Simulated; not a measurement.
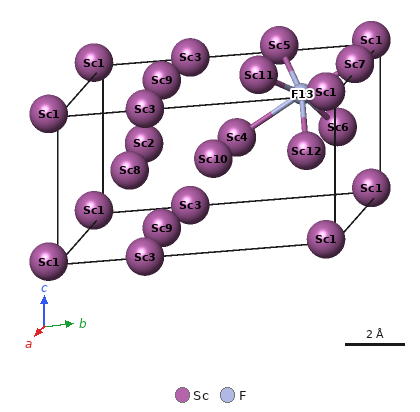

**Figure 1.** The structure as given in the input (ball-and-stick view of the cell of the calculation, seen slightly off an axis; atoms are numbered from 1 in the order of the input).

# Molecular dynamics, with input and output: Sc₁₂F (part 1 of 4)

- system: Sc₁₂F (defect cell, 13 atoms in the cell)
- method: DFT LDA, scalar-relativistic, plane waves, PAW, no spin polarisation

It belongs to a series of runs on one base structure; here: dynamics from the last frame of the run before. Figures and captions count atoms from 1; the log counts them from 0 in places.

### Log
```
Warning: md: disabling space-group detection — thermal motion breaks the input geometry's symmetry, so no spatial operation reduces the k-mesh or symmetrises the density; time reversal is kept, so that k and −k are solved as one point where they differ and the mesh holds both, and exact exchange and, on two spinor components, a DFT+U term hold to it where the run has them: on two components no moment then forms, and a state that bears one, which a typed moment (crystal.atoms[].spin; refused beside efield: under a hybrid functional) reaches, can lie lower, under hf by electronvolts; crystal.symmetry.detect: false (a key that needs symmetry detection or time reversal refuses this as the deck is read) with time_reversal: false beside it drops time reversal too
Engine: dft, aarch64-unknown-linux-gnu
Pseudopotentials: kind: paw
Pseudopotential: Sc, paw, valence charge 11, recommended cutoff 420 eV (normal), Sc.paw
Pseudopotential: F, paw, valence charge 7, recommended cutoff 420 eV (normal), F.paw
Functional definition: SPW92
  exchange = slater_x
  correlation = pw_c
Crystal: 13 atoms, lattice volume = 300.368 Å³
Basis set: ecut = 420 eV, 5855 PW (Γ)
Bands: 84, of which v1, the nominal top of the filled ones, is band 70 counted from 1 (69 counted from 0)
Symmetry: 1 space group operations
k-points: 4
Non-local potential: Sc, projectors of the file, l = 0: 3, l = 1: 2, l = 2: 3, l = 3: 1
Non-local potential: F, projectors of the file, l = 0: 2, l = 1: 2, l = 2: 1
PAW form: soft (Blöchl's): semilocal exchange-correlation on the pseudo side does not see the compensation charge
PAW frozen core: Sc, regenerated for the run's functional, and the local potential with it (the file was generated under x = pbe(κ = 0.804, μ = 0.2195149727645171), c = pbe(β = 0.06672455060314922))
PAW frozen core: F, regenerated for the run's functional, and the local potential with it (the file was generated under x = pbe(κ = 0.804, μ = 0.2195149727645171), c = pbe(β = 0.06672455060314922))
PAW one-centre angular grid: Sc, 590 points (default); XC on 64 Gauss nodes
PAW one-centre angular grid: F, 110 points (default); XC on 64 Gauss nodes
Initial density: superposition of atomic densities (neutral atoms: chi_scale 0, normalization atom), corrected by the library's trained network
Initial wavefunctions: pseudopotential atomic-orbital guess
Functional: x = slater, c = lda
SCF iter   1: F=—  HF=-25863.282220 eV  |F-HF|=—  |Δ(HF+E_count)|=         —  Δρ=6.33e-3  dr2=1.22e-1  ethr=1.77e-3  ⟨swp⟩=7.0  Hψ=1432  notcnv=0
preconditioner: auto → Kerker (q_TF=auto, 2.399 Å⁻¹)  [metal: Δε(μ)=0.016 eV  Ē_g=3.066 eV  σ=0.100 eV  W_gap=0.04  n_scr=66 (ndim 8)  ℏωp=13.7 eV  f_vac=0.000  D(μ)=20.67/eV (n_scr^D=218)]
SCF iter   2: F=—  HF=-25863.276077 eV  |F-HF|=—  |Δ(HF+E_count)|=   6.14e-3  Δρ=3.30e-3  dr2=3.83e-2  ethr=8.80e-5  ⟨swp⟩=2.2  Hψ=467  notcnv=0
SCF iter   3: F=—  HF=-25863.271881 eV  |F-HF|=—  |Δ(HF+E_count)|=   4.20e-3  Δρ=1.25e-3  dr2=5.73e-3  ethr=2.75e-5  ⟨swp⟩=2.0  Hψ=388  notcnv=0
SCF iter   4: F=—  HF=-25863.270891 eV  |F-HF|=—  |Δ(HF+E_count)|=   9.90e-4  Δρ=3.57e-4  dr2=7.21e-4  ethr=4.13e-6  ⟨swp⟩=2.0  Hψ=424  notcnv=0
SCF iter   5: F=—  HF=-25863.270710 eV  |F-HF|=—  |Δ(HF+E_count)|=   1.81e-4  Δρ=2.00e-4  dr2=8.66e-5  ethr=5.18e-7  ⟨swp⟩=2.0  Hψ=425  notcnv=0
SCF iter   6: F=—  HF=-25863.270704 eV  |F-HF|=—  |Δ(HF+E_count)|=   6.28e-6  Δρ=8.75e-5  dr2=2.44e-5  ethr=6.23e-8  ⟨swp⟩=2.0  Hψ=601  notcnv=0
SCF iter   7: F=—  HF=-25863.270698 eV  |F-HF|=—  |Δ(HF+E_count)|=   5.21e-6  Δρ=1.73e-5  dr2=2.22e-6  ethr=1.75e-8  ⟨swp⟩=2.0  Hψ=413  notcnv=0
SCF iter   8: F=—  HF=-25863.270653 eV  |F-HF|=—  |Δ(HF+E_count)|=   4.55e-5  Δρ=5.66e-6  dr2=1.65e-7  ethr=1.60e-9  ⟨swp⟩=2.0  Hψ=427  notcnv=0
SCF iter   9: F=-25863.270653 eV  HF=-25863.270653 eV  |F-HF|=6.81e-9  |Δ(HF+E_count)|=   2.91e-8  Δρ=1.40e-6  dr2=1.03e-8  ethr=9.35e-12  ⟨swp⟩=3.0  Hψ=1120  notcnv=0
SCF 1 converged in 9 iterations: F = -25863.270653 eV  dr2 = 1.03e-8
  greatest PAW one-centre occupation: 0.998 electrons in one spin orbital (limit 2), on the Sc atom at site 0 (counted from 0), in its partial waves of l = 0
md step     0: t =     0.00 fs  T =   775.4 K  F+E_penalty+E_count = -25863.27065290 eV  E_kin = 1.302941 eV  (9 SCF iters)
Initial density: handed on by an earlier stage of this run
Initial wavefunctions: those handed on with the density
iter 1 solved again at ethr=7.47e-5 eV; its pass at ethr=3.10e-3 eV (dr2=1.04e-1 eV) is discarded
SCF iter   1: F=—  HF=-25863.261488 eV  |F-HF|=—  |Δ(HF+E_count)|=         —  Δρ=2.53e-3  dr2=1.05e-1  ethr=7.47e-5  ⟨swp⟩=1.0  Hψ=1556  notcnv=0
preconditioner: auto → Kerker (q_TF=auto, 2.399 Å⁻¹)  [metal: Δε(μ)=0.023 eV  Ē_g=3.038 eV  σ=0.100 eV  W_gap=0.06  n_scr=66 (ndim 8)  ℏωp=13.7 eV  f_vac=0.000  D(μ)=21.20/eV (n_scr^D=228)]
SCF iter   2: F=—  HF=-25863.253639 eV  |F-HF|=—  |Δ(HF+E_count)|=   7.85e-3  Δρ=9.22e-4  dr2=1.38e-2  ethr=7.47e-5  ⟨swp⟩=1.2  Hψ=337  notcnv=0
SCF iter   3: F=—  HF=-25863.251950 eV  |F-HF|=—  |Δ(HF+E_count)|=   1.69e-3  Δρ=2.81e-4  dr2=6.95e-4  ethr=9.94e-6  ⟨swp⟩=2.0  Hψ=418  notcnv=0
SCF iter   4: F=—  HF=-25863.251793 eV  |F-HF|=—  |Δ(HF+E_count)|=   1.56e-4  Δρ=6.59e-5  dr2=3.21e-5  ethr=5.00e-7  ⟨swp⟩=2.0  Hψ=442  notcnv=0
SCF iter   5: F=—  HF=-25863.251808 eV  |F-HF|=—  |Δ(HF+E_count)|=   1.43e-5  Δρ=3.09e-5  dr2=3.62e-6  ethr=2.31e-8  ⟨swp⟩=2.0  Hψ=445  notcnv=0
SCF iter   6: F=—  HF=-25863.251761 eV  |F-HF|=—  |Δ(HF+E_count)|=   4.66e-5  Δρ=1.39e-5  dr2=4.04e-7  ethr=2.61e-9  ⟨swp⟩=2.0  Hψ=437  notcnv=0
SCF iter   7: F=—  HF=-25863.251761 eV  |F-HF|=—  |Δ(HF+E_count)|=   7.44e-8  Δρ=4.81e-6  dr2=6.72e-8  ethr=2.90e-10  ⟨swp⟩=2.2  Hψ=579  notcnv=0
SCF iter   8: F=-25863.251761 eV  HF=-25863.251761 eV  |F-HF|=8.00e-10  |Δ(HF+E_count)|=   1.13e-8  Δρ=8.70e-7  dr2=2.32e-9  ethr=9.35e-12  ⟨swp⟩=4.0  Hψ=1010  notcnv=0
SCF 2 converged in 8 iterations: F = -25863.251761 eV  dr2 = 2.32e-9
md step     1: t =     2.00 fs  T =   748.0 K  F+E_penalty+E_count = -25863.25176085 eV  E_kin = 1.256842 eV  (8 SCF iters)
[... from here on the SCF iterations and repeated set-up lines of each step are left out, up to the last step ...]
md step     2: t =     4.00 fs  T =   748.1 K  F+E_penalty+E_count = -25863.22949004 eV  E_kin = 1.257030 eV  (8 SCF iters)
md step     3: t =     6.00 fs  T =   725.0 K  F+E_penalty+E_count = -25863.20181602 eV  E_kin = 1.218247 eV  (8 SCF iters)
md step     4: t =     8.00 fs  T =   655.0 K  F+E_penalty+E_count = -25863.16952713 eV  E_kin = 1.100628 eV  (8 SCF iters)
md step     5: t =    10.00 fs  T =   589.2 K  F+E_penalty+E_count = -25863.13634035 eV  E_kin = 0.990095 eV  (6 SCF iters)
md step     6: t =    12.00 fs  T =   597.4 K  F+E_penalty+E_count = -25863.10495712 eV  E_kin = 1.003938 eV  (6 SCF iters)
md step     7: t =    14.00 fs  T =   593.3 K  F+E_penalty+E_count = -25863.07578198 eV  E_kin = 0.996889 eV  (6 SCF iters)
md step     8: t =    16.00 fs  T =   609.7 K  F+E_penalty+E_count = -25863.04539560 eV  E_kin = 1.024456 eV  (6 SCF iters)
md step     9: t =    18.00 fs  T =   586.4 K  F+E_penalty+E_count = -25863.01506681 eV  E_kin = 0.985371 eV  (6 SCF iters)
md step    10: t =    20.00 fs  T =   588.2 K  F+E_penalty+E_count = -25862.98869647 eV  E_kin = 0.988408 eV  (8 SCF iters)
md step    11: t =    22.00 fs  T =   539.6 K  F+E_penalty+E_count = -25862.96592147 eV  E_kin = 0.906656 eV  (7 SCF iters)
md step    12: t =    24.00 fs  T =   530.9 K  F+E_penalty+E_count = -25862.94955820 eV  E_kin = 0.892067 eV  (6 SCF iters)
md step    13: t =    26.00 fs  T =   509.4 K  F+E_penalty+E_count = -25862.93962478 eV  E_kin = 0.856050 eV  (6 SCF iters)
md step    14: t =    28.00 fs  T =   595.5 K  F+E_penalty+E_count = -25862.93186924 eV  E_kin = 1.000594 eV  (6 SCF iters)
md step    15: t =    30.00 fs  T =   595.0 K  F+E_penalty+E_count = -25862.92379235 eV  E_kin = 0.999791 eV  (6 SCF iters)
md step    16: t =    32.00 fs  T =   626.0 K  F+E_penalty+E_count = -25862.91841176 eV  E_kin = 1.051974 eV  (6 SCF iters)
md step    17: t =    34.00 fs  T =   603.6 K  F+E_penalty+E_count = -25862.91550740 eV  E_kin = 1.014361 eV  (6 SCF iters)
md step    18: t =    36.00 fs  T =   699.6 K  F+E_penalty+E_count = -25862.91126550 eV  E_kin = 1.175607 eV  (6 SCF iters)
md step    19: t =    38.00 fs  T =   692.8 K  F+E_penalty+E_count = -25862.90248829 eV  E_kin = 1.164157 eV  (6 SCF iters)
md step    20: t =    40.00 fs  T =   636.9 K  F+E_penalty+E_count = -25862.89035934 eV  E_kin = 1.070209 eV  (8 SCF iters)
md step    21: t =    42.00 fs  T =   617.0 K  F+E_penalty+E_count = -25862.87891911 eV  E_kin = 1.036841 eV  (6 SCF iters)
md step    22: t =    44.00 fs  T =   643.4 K  F+E_penalty+E_count = -25862.86923635 eV  E_kin = 1.081128 eV  (6 SCF iters)
md step    23: t =    46.00 fs  T =   674.4 K  F+E_penalty+E_count = -25862.85973606 eV  E_kin = 1.133240 eV  (6 SCF iters)
md step    24: t =    48.00 fs  T =   717.1 K  F+E_penalty+E_count = -25862.84973939 eV  E_kin = 1.204964 eV  (6 SCF iters)
md step    25: t =    50.00 fs  T =   661.1 K  F+E_penalty+E_count = -25862.83883282 eV  E_kin = 1.110983 eV  (6 SCF iters)
md step    26: t =    52.00 fs  T =   688.2 K  F+E_penalty+E_count = -25862.82452188 eV  E_kin = 1.156488 eV  (6 SCF iters)
md step    27: t =    54.00 fs  T =   739.4 K  F+E_penalty+E_count = -25862.80262816 eV  E_kin = 1.242389 eV  (6 SCF iters)
md step    28: t =    56.00 fs  T =   695.3 K  F+E_penalty+E_count = -25862.77290318 eV  E_kin = 1.168291 eV  (6 SCF iters)
md step    29: t =    58.00 fs  T =   706.0 K  F+E_penalty+E_count = -25862.74028536 eV  E_kin = 1.186319 eV  (5 SCF iters)
md step    30: t =    60.00 fs  T =   725.8 K  F+E_penalty+E_count = -25862.71133988 eV  E_kin = 1.219544 eV  (8 SCF iters)
md step    31: t =    62.00 fs  T =   677.8 K  F+E_penalty+E_count = -25862.68457982 eV  E_kin = 1.138946 eV  (6 SCF iters)
md step    32: t =    64.00 fs  T =   699.2 K  F+E_penalty+E_count = -25862.65922606 eV  E_kin = 1.174852 eV  (6 SCF iters)
md step    33: t =    66.00 fs  T =   683.4 K  F+E_penalty+E_count = -25862.63517865 eV  E_kin = 1.148421 eV  (6 SCF iters)
md step    34: t =    68.00 fs  T =   687.9 K  F+E_penalty+E_count = -25862.60983451 eV  E_kin = 1.155874 eV  (6 SCF iters)
md step    35: t =    70.00 fs  T =   653.3 K  F+E_penalty+E_count = -25862.58886783 eV  E_kin = 1.097862 eV  (6 SCF iters)
md step    36: t =    72.00 fs  T =   559.6 K  F+E_penalty+E_count = -25862.56989267 eV  E_kin = 0.940398 eV  (6 SCF iters)
md step    37: t =    74.00 fs  T =   614.1 K  F+E_penalty+E_count = -25862.55168701 eV  E_kin = 1.031998 eV  (6 SCF iters)
md step    38: t =    76.00 fs  T =   589.4 K  F+E_penalty+E_count = -25862.53537118 eV  E_kin = 0.990466 eV  (5 SCF iters)
md step    39: t =    78.00 fs  T =   531.2 K  F+E_penalty+E_count = -25862.52144370 eV  E_kin = 0.892642 eV  (6 SCF iters)
md step    40: t =    80.00 fs  T =   512.3 K  F+E_penalty+E_count = -25862.51413938 eV  E_kin = 0.860796 eV  (7 SCF iters)
md step    41: t =    82.00 fs  T =   523.0 K  F+E_penalty+E_count = -25862.51423719 eV  E_kin = 0.878905 eV  (6 SCF iters)
md step    42: t =    84.00 fs  T =   482.4 K  F+E_penalty+E_count = -25862.52009785 eV  E_kin = 0.810569 eV  (6 SCF iters)
md step    43: t =    86.00 fs  T =   490.1 K  F+E_penalty+E_count = -25862.53134269 eV  E_kin = 0.823586 eV  (7 SCF iters)
md step    44: t =    88.00 fs  T =   494.0 K  F+E_penalty+E_count = -25862.54488814 eV  E_kin = 0.830060 eV  (6 SCF iters)
md step    45: t =    90.00 fs  T =   554.9 K  F+E_penalty+E_count = -25862.56235658 eV  E_kin = 0.932458 eV  (6 SCF iters)
md step    46: t =    92.00 fs  T =   531.9 K  F+E_penalty+E_count = -25862.58639639 eV  E_kin = 0.893763 eV  (6 SCF iters)
md step    47: t =    94.00 fs  T =   558.3 K  F+E_penalty+E_count = -25862.61021494 eV  E_kin = 0.938143 eV  (6 SCF iters)
md step    48: t =    96.00 fs  T =   585.4 K  F+E_penalty+E_count = -25862.63094183 eV  E_kin = 0.983660 eV  (5 SCF iters)
md step    49: t =    98.00 fs  T =   600.0 K  F+E_penalty+E_count = -25862.65112965 eV  E_kin = 1.008241 eV  (6 SCF iters)
md step    50: t =   100.00 fs  T =   630.6 K  F+E_penalty+E_count = -25862.66877092 eV  E_kin = 1.059703 eV  (8 SCF iters)
md step    51: t =   102.00 fs  T =   663.2 K  F+E_penalty+E_count = -25862.68109176 eV  E_kin = 1.114473 eV  (6 SCF iters)
md step    52: t =   104.00 fs  T =   716.9 K  F+E_penalty+E_count = -25862.68934331 eV  E_kin = 1.204741 eV  (6 SCF iters)
md step    53: t =   106.00 fs  T =   740.3 K  F+E_penalty+E_count = -25862.68895525 eV  E_kin = 1.243928 eV  (6 SCF iters)
md step    54: t =   108.00 fs  T =   747.8 K  F+E_penalty+E_count = -25862.67916634 eV  E_kin = 1.256623 eV  (6 SCF iters)
md step    55: t =   110.00 fs  T =   722.4 K  F+E_penalty+E_count = -25862.66751691 eV  E_kin = 1.213837 eV  (6 SCF iters)
md step    56: t =   112.00 fs  T =   731.8 K  F+E_penalty+E_count = -25862.65385367 eV  E_kin = 1.229714 eV  (6 SCF iters)
md step    57: t =   114.00 fs  T =   734.5 K  F+E_penalty+E_count = -25862.63799040 eV  E_kin = 1.234242 eV  (6 SCF iters)
md step    58: t =   116.00 fs  T =   764.5 K  F+E_penalty+E_count = -25862.62136621 eV  E_kin = 1.284731 eV  (6 SCF iters)
md step    59: t =   118.00 fs  T =   750.7 K  F+E_penalty+E_count = -25862.60331405 eV  E_kin = 1.261385 eV  (6 SCF iters)
md step    60: t =   120.00 fs  T =   753.0 K  F+E_penalty+E_count = -25862.58752570 eV  E_kin = 1.265255 eV  (8 SCF iters)
md step    61: t =   122.00 fs  T =   705.6 K  F+E_penalty+E_count = -25862.57742638 eV  E_kin = 1.185606 eV  (6 SCF iters)
md step    62: t =   124.00 fs  T =   721.6 K  F+E_penalty+E_count = -25862.57304364 eV  E_kin = 1.212537 eV  (6 SCF iters)
md step    63: t =   126.00 fs  T =   721.9 K  F+E_penalty+E_count = -25862.57445570 eV  E_kin = 1.213025 eV  (6 SCF iters)
md step    64: t =   128.00 fs  T =   697.1 K  F+E_penalty+E_count = -25862.58122191 eV  E_kin = 1.171472 eV  (6 SCF iters)
md step    65: t =   130.00 fs  T =   707.8 K  F+E_penalty+E_count = -25862.59322072 eV  E_kin = 1.189377 eV  (6 SCF iters)
md step    66: t =   132.00 fs  T =   766.1 K  F+E_penalty+E_count = -25862.60944289 eV  E_kin = 1.287353 eV  (6 SCF iters)
md step    67: t =   134.00 fs  T =   765.8 K  F+E_penalty+E_count = -25862.62840912 eV  E_kin = 1.286760 eV  (6 SCF iters)
md step    68: t =   136.00 fs  T =   740.9 K  F+E_penalty+E_count = -25862.64403541 eV  E_kin = 1.245042 eV  (6 SCF iters)
md step    69: t =   138.00 fs  T =   737.3 K  F+E_penalty+E_count = -25862.65321798 eV  E_kin = 1.239019 eV  (6 SCF iters)
md step    70: t =   140.00 fs  T =   796.8 K  F+E_penalty+E_count = -25862.66086230 eV  E_kin = 1.338956 eV  (8 SCF iters)
md step    71: t =   142.00 fs  T =   784.1 K  F+E_penalty+E_count = -25862.66665072 eV  E_kin = 1.317570 eV  (7 SCF iters)
md step    72: t =   144.00 fs  T =   806.5 K  F+E_penalty+E_count = -25862.67206769 eV  E_kin = 1.355183 eV  (6 SCF iters)
md step    73: t =   146.00 fs  T =   756.6 K  F+E_penalty+E_count = -25862.67630971 eV  E_kin = 1.271329 eV  (6 SCF iters)
md step    74: t =   148.00 fs  T =   777.3 K  F+E_penalty+E_count = -25862.67708557 eV  E_kin = 1.306088 eV  (6 SCF iters)
md step    75: t =   150.00 fs  T =   839.6 K  F+E_penalty+E_count = -25862.67240597 eV  E_kin = 1.410774 eV  (6 SCF iters)
md step    76: t =   152.00 fs  T =   834.9 K  F+E_penalty+E_count = -25862.66609065 eV  E_kin = 1.403001 eV  (6 SCF iters)
md step    77: t =   154.00 fs  T =   794.3 K  F+E_penalty+E_count = -25862.66043423 eV  E_kin = 1.334744 eV  (5 SCF iters)
md step    78: t =   156.00 fs  T =   822.6 K  F+E_penalty+E_count = -25862.65129670 eV  E_kin = 1.382231 eV  (6 SCF iters)
md step    79: t =   158.00 fs  T =   781.7 K  F+E_penalty+E_count = -25862.63664470 eV  E_kin = 1.313615 eV  (6 SCF iters)
md step    80: t =   160.00 fs  T =   783.3 K  F+E_penalty+E_count = -25862.61544022 eV  E_kin = 1.316274 eV  (8 SCF iters)
md step    81: t =   162.00 fs  T =   753.6 K  F+E_penalty+E_count = -25862.58972189 eV  E_kin = 1.266342 eV  (6 SCF iters)
md step    82: t =   164.00 fs  T =   801.8 K  F+E_penalty+E_count = -25862.56142629 eV  E_kin = 1.347281 eV  (6 SCF iters)
md step    83: t =   166.00 fs  T =   794.9 K  F+E_penalty+E_count = -25862.53273056 eV  E_kin = 1.335683 eV  (6 SCF iters)
md step    84: t =   168.00 fs  T =   792.2 K  F+E_penalty+E_count = -25862.50455497 eV  E_kin = 1.331120 eV  (5 SCF iters)
md step    85: t =   170.00 fs  T =   756.4 K  F+E_penalty+E_count = -25862.47462011 eV  E_kin = 1.271089 eV  (5 SCF iters)
```

Run time: the LDA dynamics run behind this (13 atoms in its input) took 18 min on one thread of Arm Neoverse V2, with a peak memory of 0.55 GiB. Command: `dft run input.yaml --threads 1 --pin off --max-ram 3072MiB --backend cpu --events-out ev --progress --plain --runs-dir out`. The host was shared, so the time is rough. The program was a development build.
